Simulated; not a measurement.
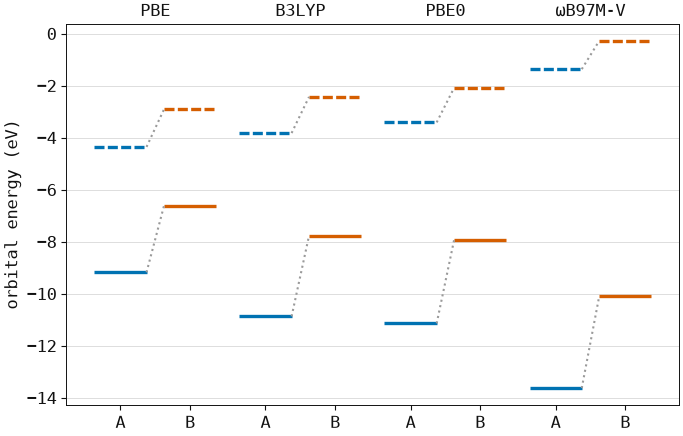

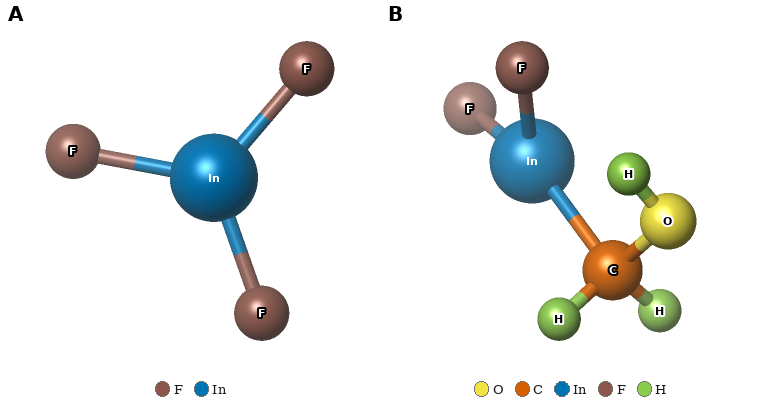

One change: A, InF₃ (SMILES [F][In]([F])[F]), becomes B, CH₃F₂InO (SMILES O[CH2][In]([F])[F]). F on In is replaced by CH₃O (bound through C). HOMO (solid) and LUMO (dashed) computed in def2-TZVPP at PBE0-D4/def2-TZVP geometries, both minima by their frequencies, gas phase.

> What does the change do to HOMO and LUMO?

PBE: the HOMO rises by 2.55 eV, the LUMO rises by 1.44 eV, and the separation goes from 4.82 to 3.71 eV. B3LYP: the HOMO rises by 3.10 eV, the LUMO rises by 1.39 eV, and the separation goes from 7.05 to 5.34 eV. PBE0: the HOMO rises by 3.21 eV, the LUMO rises by 1.33 eV, and the separation goes from 7.73 to 5.85 eV. ωB97M-V: the HOMO rises by 3.52 eV, the LUMO rises by 1.08 eV, and the separation goes from 12.26 to 9.83 eV.

> Do the functionals agree on the effect?

They agree on the direction for both levels; the HOMO shift lies between 2.55 and 3.52 eV and the LUMO shift between 1.08 and 1.44 eV, while the separations themselves differ by up to 7.4 eV between functionals.

Caveats: core potentials past krypton; spin-orbit coupling is left out, and with In it can shift these values; one conformer of each flexible molecule.
